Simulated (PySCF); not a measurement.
**Geometry relaxation of CH2N (charge +1) (part 1 of 3)**

The run: geometry relaxation of CH2N, charge +1. Method and program: wB97X/def2-TZVP, RKS (PySCF 2.14.0).

The atoms were displaced at random from an optimised geometry. The geometry is that of the parent species in another charge or spin state. Figures and captions count atoms from 1; the log counts them from 0 in places.

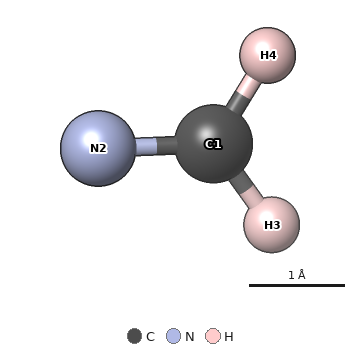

**Figure 1.** The starting structure (ball-and-stick view, seen at a tilt; atoms are numbered from 1 in the order of the input). Bond lengths as drawn: C–H 1.08 to 1.09 Å and C–N 1.24 Å.

### Input file (input.py)
```python
from pyscf import gto, dft, symm
from pyscf.hessian import thermo
from pyscf.geomopt.geometric_solver import kernel as optimise

mol = gto.M(
    atom='C -0.012102 0.017634 -0.020389; N 0.742034 0.594896 0.771456; H -0.878569 0.466126 -0.478988; H 0.115450 -1.036358 -0.282588',
    basis='def2-tzvp',
    max_memory=1860,
    verbose=3,
    charge=1,
)

mf = dft.RKS(mol)
mf.xc = 'wb97x'
mf.grids.level = 4
mf.conv_tol = 1e-10
mf = mf.newton()
converged, mol_eq = optimise(mf, maxsteps=80)
print('converged:', converged)
print(mol_eq.tostring())

mf.reset(mol_eq)
mol = mol_eq
mf.kernel()
e_tot = mf.e_tot
print('E = %.10f Eh' % e_tot)
hess = mf.Hessian().kernel()
modes = thermo.harmonic_analysis(mol, hess)
thermo.dump_normal_mode(mol, modes)
symm.geom.TOLERANCE = 1e-3  # for the symmetry number
th = thermo.thermo(mf, modes['freq_au'], 298.15, 101325)
thermo.dump_thermo(mol, th)
```

Machine: 1 thread of Arm Neoverse V2, 24 GiB of memory available, shared host.

Launch command:
```bash
OMP_NUM_THREADS=1 python input.py
```

### Output
```
#|     Arguments passed to driver run_optimizer():      |#
customengine              <pyscf.geomopt.geometric_solver.PySCFEngine object>
maxiter                   80
----------------------------------------------------------
Custom engine selected.
Bonds will be generated from interatomic distances less than 1.20 times sum of covalent radii
12 internal coordinates being used (instead of 12 Cartesians)
Internal coordinate system (atoms numbered from 1):
Distance 1-2
Distance 1-3
Distance 1-4
Angle 2-1-4
Angle 3-1-4
Out-of-Plane 1-2-3-4
Translation-X 1-4
Translation-Y 1-4
Translation-Z 1-4
Rotation-A 1-4
Rotation-B 1-4
Rotation-C 1-4
<class 'geometric.internal.Distance'> : 3
<class 'geometric.internal.Angle'> : 2
<class 'geometric.internal.OutOfPlane'> : 1
<class 'geometric.internal.TranslationX'> : 1
<class 'geometric.internal.TranslationY'> : 1
<class 'geometric.internal.TranslationZ'> : 1
<class 'geometric.internal.RotationA'> : 1
<class 'geometric.internal.RotationB'> : 1
<class 'geometric.internal.RotationC'> : 1
> ===== Optimization Info: ====
> Job type: Energy minimization
> Maximum number of optimization cycles: 80
> Initial / maximum trust radius (Angstrom): 0.100 / 0.300
> Convergence Criteria:
> Will converge when all 5 criteria are reached:
>  |Delta-E| < 1.00e-06
>  RMS-Grad  < 3.00e-04
>  Max-Grad  < 4.50e-04
>  RMS-Disp  < 1.20e-03
>  Max-Disp  < 1.80e-03
> === End Optimization Info ===

Geometry optimization cycle 1
Cartesian coordinates (Angstrom)
 Atom        New coordinates             dX        dY        dZ
   C  -0.012102   0.017634  -0.020389    0.000000  0.000000  0.000000
   N   0.742034   0.594896   0.771456    0.000000  0.000000  0.000000
   H  -0.878569   0.466126  -0.478988    0.000000  0.000000  0.000000
   H   0.115450  -1.036358  -0.282588    0.000000  0.000000  0.000000

WARN: Mole.unit (angstrom) is changed to Bohr

converged SCF energy = -93.5950823525904
--------------- SecondOrderRKS_Scanner gradients ---------------
         x                y                z
0 C    -0.0485664499    -0.0289993707    -0.0510472459
1 N     0.0404397380     0.0315998412     0.0438734194
2 H     0.0166930170    -0.0164826209     0.0074236141
3 H    -0.0085778783     0.0138721636    -0.0002662744
----------------------------------------------
cycle 1: E = -93.5950823526  dE = -93.5951  norm(grad) = 0.105999
Step    0 : Gradient = 5.300e-02/7.619e-02 (rms/max) Energy = -93.5950823526
Hessian Eigenvalues: 4.50000e-02 5.00000e-02 5.00000e-02 ... 3.44022e-01 3.62292e-01 8.84246e-01

Geometry optimization cycle 2
Cartesian coordinates (Angstrom)
 Atom        New coordinates             dX        dY        dZ
   C  -0.021448  -0.003715  -0.001318   -0.009346 -0.021349  0.019071
   N   0.711149   0.588864   0.735448   -0.030885 -0.006032 -0.036008
   H  -0.879409   0.527920  -0.468688   -0.000840  0.061794  0.010300
   H   0.157011  -1.070348  -0.275253    0.041561 -0.033990  0.007335
converged SCF energy = -93.5999614315872
--------------- SecondOrderRKS_Scanner gradients ---------------
         x                y                z
0 C    -0.0049404946     0.0001900396    -0.0000864625
1 N     0.0033173492     0.0023676098     0.0021459723
2 H     0.0025859759    -0.0029671230    -0.0002846240
3 H    -0.0009605388     0.0004210211    -0.0017809918
----------------------------------------------
cycle 2: E = -93.5999614316  dE = -0.00487908  norm(grad) = 0.00809392
Step    1 : Displace = 5.014e-02/6.238e-02 (rms/max) Trust = 1.000e-01 (=) Grad = 4.047e-03/4.945e-03 (rms/max) E (change) = -93.5999614316 (-4.879e-03) Quality = 1.101
Hessian Eigenvalues: 4.69894e-02 5.00000e-02 5.00000e-02 ... 3.45234e-01 3.51398e-01 8.62695e-01

Geometry optimization cycle 3
Cartesian coordinates (Angstrom)
 Atom        New coordinates             dX        dY        dZ
   C  -0.004528  -0.003406  -0.026888    0.016920  0.000308 -0.025571
   N   0.695437   0.586889   0.735769   -0.015712 -0.001974  0.000321
   H  -0.883888   0.540698  -0.453941   -0.004478  0.012778  0.014747
   H   0.160193  -1.081980  -0.264442    0.003182 -0.011632  0.010811
converged SCF energy = -93.6000401279298
--------------- SecondOrderRKS_Scanner gradients ---------------
         x                y                z
0 C     0.0040762146     0.0051887695     0.0002234740
1 N    -0.0026918501    -0.0027538645    -0.0015923941
2 H    -0.0006452697    -0.0011390105     0.0006847781
3 H    -0.0007424296    -0.0012942637     0.0006809844
----------------------------------------------
cycle 3: E = -93.6000401279  dE = -7.86963e-05  norm(grad) = 0.00811339
Step    2 : Displace = 2.153e-02/3.074e-02 (rms/max) Trust = 1.414e-01 (+) Grad = 4.057e-03/6.602e-03 (rms/max) E (change) = -93.6000401279 (-7.870e-05) Quality = 0.396
Hessian Eigenvalues: 4.99990e-02 5.00000e-02 5.00000e-02 ... 3.41396e-01 3.48134e-01 9.23870e-01

Geometry optimization cycle 4
Cartesian coordinates (Angstrom)
 Atom        New coordinates             dX        dY        dZ
   C  -0.014334  -0.012185  -0.015066   -0.009806 -0.008779  0.011822
   N   0.695520   0.590849   0.730085    0.000083  0.003960 -0.005684
   H  -0.878923   0.546980  -0.455603    0.004965  0.006282 -0.001662
   H   0.165009  -1.083612  -0.268778    0.004816 -0.001632 -0.004336
converged SCF energy = -93.6001478025314
--------------- SecondOrderRKS_Scanner gradients ---------------
         x                y                z
0 C     0.0006094893     0.0027901673     0.0014674829
1 N    -0.0008354504    -0.0016864236    -0.0012328032
2 H    -0.0001578668    -0.0003805491    -0.0002594901
3 H     0.0003786675    -0.0007273155     0.0000148712
----------------------------------------------
cycle 4: E = -93.6001478025  dE = -0.000107675  norm(grad) = 0.00403503
Step    3 : Displace = 1.087e-02/1.765e-02 (rms/max) Trust = 1.414e-01 (=) Grad = 2.018e-03/3.211e-03 (rms/max) E (change) = -93.6001478025 (-1.077e-04) Quality = 1.144
Hessian Eigenvalues: 4.99972e-02 4.99999e-02 5.00000e-02 ... 3.41261e-01 3.44645e-01 8.57827e-01

Geometry optimization cycle 5
Cartesian coordinates (Angstrom)
 Atom        New coordinates             dX        dY        dZ
   C  -0.014376  -0.019613  -0.014550   -0.000042 -0.007428  0.000516
   N   0.689650   0.597065   0.727043   -0.005869  0.006216 -0.003042
   H  -0.873417   0.553411  -0.450125    0.005506  0.006431  0.005478
   H   0.165677  -1.088704  -0.271187    0.000668 -0.005092 -0.002408
converged SCF energy = -93.6001884905433
--------------- SecondOrderRKS_Scanner gradients ---------------
         x                y                z
0 C    -0.0020000993     0.0015972967    -0.0002247524
1 N     0.0007704410    -0.0008096212     0.0000640387
2 H     0.0002384708    -0.0002677296    -0.0001424255
3 H     0.0009827556    -0.0005329695     0.0002877472
----------------------------------------------
cycle 5: E = -93.6001884905  dE = -4.0688e-05  norm(grad) = 0.00305564
Step    4 : Displace = 8.234e-03/9.640e-03 (rms/max) Trust = 2.000e-01 (+) Grad = 1.528e-03/2.569e-03 (rms/max) E (change) = -93.6001884905 (-4.069e-05) Quality = 1.889
Hessian Eigenvalues: 3.44225e-03 5.00000e-02 5.00000e-02 ... 3.37937e-01 3.64353e-01 1.93273e+00

Geometry optimization cycle 6
Cartesian coordinates (Angstrom)
 Atom        New coordinates             dX        dY        dZ
   C  -0.015630  -0.216930   0.018778   -0.001254 -0.197317  0.033327
   N   0.452030   0.762269   0.579016   -0.237620  0.165205 -0.148027
   H  -0.629598   0.714097  -0.242548    0.243819  0.160687  0.207577
   H   0.168955  -1.211026  -0.347610    0.003279 -0.122321 -0.076423
converged SCF energy = -93.6050194963429
--------------- SecondOrderRKS_Scanner gradients ---------------
         x                y                z
0 C    -0.0825388961    -0.0436448949    -0.0572903165
1 N     0.0453714137     0.0614051719     0.0388627938
2 H     0.0226935516    -0.0322516340     0.0092459922
3 H     0.0144569966     0.0144641654     0.0091898068
----------------------------------------------
cycle 6: E = -93.6050194963  dE = -0.00483101  norm(grad) = 0.146569
Step    5 : Displace = 2.712e-01/3.428e-01 (rms/max) Trust = 2.828e-01 (+) Grad = 7.328e-02/1.095e-01 (rms/max) E (change) = -93.6050194963 (-4.831e-03) Quality = 7.517
Eigenvalues below 1.0000e-05 (-2.3406e-01) - returning guess
Hessian Eigenvalues: 4.50000e-02 5.00000e-02 5.00000e-02 ... 3.14900e-01 3.21689e-01 1.07838e+00

Geometry optimization cycle 7
Cartesian coordinates (Angstrom)
 Atom        New coordinates             dX        dY        dZ
   C   0.108172  -0.205092  -0.051734    0.123802  0.011838 -0.070512
   N   0.353759   0.771517   0.562883   -0.098272  0.009247 -0.016133
   H  -0.630113   0.750153  -0.172069   -0.000515  0.036055  0.070479
   H   0.144656  -1.267015  -0.331794   -0.024299 -0.055989  0.015816
converged SCF energy = -93.6215125230934
--------------- SecondOrderRKS_Scanner gradients ---------------
         x                y                z
0 C    -0.0439782087     0.0235663152    -0.0326288660
1 N     0.0149022999     0.0114492239     0.0211826203
2 H     0.0200936241    -0.0292710929     0.0017929589
3 H     0.0089673461    -0.0057586693     0.0096332774
----------------------------------------------
cycle 7: E = -93.6215125231  dE = -0.016493  norm(grad) = 0.0763289
Step    6 : Displace = 9.978e-02/1.387e-01 (rms/max) Trust = 3.000e-01 (+) Grad = 3.816e-02/5.962e-02 (rms/max) E (change) = -93.6215125231 (-1.649e-02) Quality = 1.627
Hessian Eigenvalues: 2.70552e-02 4.99999e-02 5.00000e-02 ... 2.65747e-01 3.50919e-01 1.38617e+00

Geometry optimization cycle 8
Cartesian coordinates (Angstrom)
 Atom        New coordinates             dX        dY        dZ
   C   0.153990  -0.229403  -0.056486    0.045818 -0.024310 -0.004752
   N   0.262971   0.779885   0.508159   -0.090788  0.008368 -0.054724
   H  -0.584915   0.790732  -0.112896    0.045198  0.040579  0.059173
   H   0.144571  -1.291504  -0.331337   -0.000085 -0.024489  0.000457
converged SCF energy = -93.6248110635124
--------------- SecondOrderRKS_Scanner gradients ---------------
         x                y                z
0 C    -0.0432357977     0.0550533360    -0.0217036366
1 N    -0.0296386832    -0.0042009748    -0.0155914858
2 H     0.0675112724    -0.0455556739     0.0273779146
3 H     0.0053744311    -0.0052882174     0.0099198059
----------------------------------------------
cycle 8: E = -93.6248110635  dE = -0.00329854  norm(grad) = 0.118526
Step    7 : Displace = 7.370e-02/1.026e-01 (rms/max) Trust = 3.000e-01 (=) Grad = 5.926e-02/8.592e-02 (rms/max) E (change) = -93.6248110635 (-3.299e-03) Quality = 0.429
Hessian Eigenvalues: 1.30756e-02 4.99999e-02 5.00000e-02 ... 3.38278e-01 1.28290e+00 3.27431e+00

Geometry optimization cycle 9
Cartesian coordinates (Angstrom)
 Atom        New coordinates             dX        dY        dZ
   C   0.134419  -0.278324   0.044757   -0.019572 -0.048921  0.101243
   N   0.249059   0.771769   0.451109   -0.013912 -0.008116 -0.057050
   H  -0.594800   0.850379  -0.143878   -0.009885  0.059648 -0.030982
   H   0.188050  -1.294022  -0.344328    0.043479 -0.002518 -0.012991
converged SCF energy = -93.6336942098784
--------------- SecondOrderRKS_Scanner gradients ---------------
         x                y                z
0 C    -0.0329411671     0.1064585784     0.0168301245
1 N    -0.0241396701    -0.0631243793    -0.0413051599
2 H     0.0506205623    -0.0444259166     0.0235712858
3 H     0.0064713017     0.0011456585     0.0009318015
----------------------------------------------
cycle 9: E = -93.6336942099  dE = -0.00888315  norm(grad) = 0.155277
Step    8 : Displace = 7.241e-02/1.060e-01 (rms/max) Trust = 3.000e-01 (=) Grad = 7.764e-02/1.127e-01 (rms/max) E (change) = -93.6336942099 (-8.883e-03) Quality = 0.479
Hessian Eigenvalues: 4.99999e-02 5.00000e-02 5.00000e-02 ... 3.45417e-01 1.27820e+00 2.29610e+00

Geometry optimization cycle 10
Cartesian coordinates (Angstrom)
 Atom        New coordinates             dX        dY        dZ
   C   0.198342  -0.168129   0.013334    0.063923  0.110194 -0.031423
   N   0.567009   0.682224   0.692505    0.317950 -0.089545  0.241397
   H  -0.954777   0.733991  -0.412434   -0.359977 -0.116388 -0.268556
   H   0.166025  -1.198899  -0.285947   -0.022025  0.095123  0.058381
converged SCF energy = -93.5753878803694
--------------- SecondOrderRKS_Scanner gradients ---------------
         x                y                z
0 C     0.0561565157     0.0299593125     0.0434379984
1 N    -0.0002907302    -0.0641022928    -0.0245549104
2 H    -0.0562657824     0.0238050141    -0.0286239674
3 H     0.0004183135     0.0103502133     0.0097604814
----------------------------------------------
cycle 10: E = -93.5753878804  dE = 0.0583063  norm(grad) = 0.124115
Step    9 : Displace = 3.191e-01/4.398e-01 (rms/max) Trust = 3.000e-01 (=) Grad = 6.206e-02/7.706e-02 (rms/max) E (change) = -93.5753878804 (+5.831e-02) Quality = -1.082
Rejecting step - quality is lower than -1.0
Hessian Eigenvalues: 4.99999e-02 5.00000e-02 5.00000e-02 ... 3.45417e-01 1.27820e+00 2.29610e+00

Geometry optimization cycle 11
Cartesian coordinates (Angstrom)
 Atom        New coordinates             dX        dY        dZ
   C   0.166612  -0.232904   0.014846   -0.031730 -0.064774  0.001512
   N   0.401919   0.743565   0.576944   -0.165090  0.061341 -0.115561
   H  -0.770549   0.807273  -0.265843    0.184228  0.073281  0.146591
   H   0.178692  -1.268350  -0.318407    0.012667 -0.069450 -0.032460
converged SCF energy = -93.6146847168322
--------------- SecondOrderRKS_Scanner gradients ---------------
         x                y                z
0 C     0.0101324043     0.0463176293     0.0212621433
1 N     0.0274867729    -0.0555119456     0.0004560201
2 H    -0.0421735020     0.0092418721    -0.0273082713
3 H     0.0045431697    -0.0000314681     0.0056159558
```

Run time: the PySCF run behind this (4 atoms in its input) took 5.5 min (wall time) on one thread of Arm Neoverse V2. The machine was shared, so the time is rough.
